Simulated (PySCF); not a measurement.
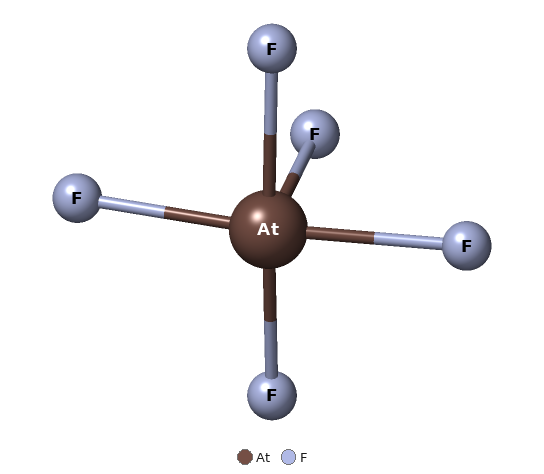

Harmonic vibrations computed with RKS-based B3LYP, At def2-SVP with ECP60, F def2-SVP; scalar-relativistic core potentials; density fitting (PySCF 2.14.0) at a stationary point of the same level.

Q: Minimum or transition state?

A: A minimum: no imaginary frequency, and the lowest mode lies at 120 cm⁻¹.

Q: How many vibrational modes are there, and where do they lie?

A: 12 modes: 120, 149, 149, 181, 219, 246, 246, 580, 594, 609, 609, 630 cm⁻¹.

Timing: the PySCF run behind this (6 atoms in its input) needed 66 s of wall time on 4 threads (processor not recorded).
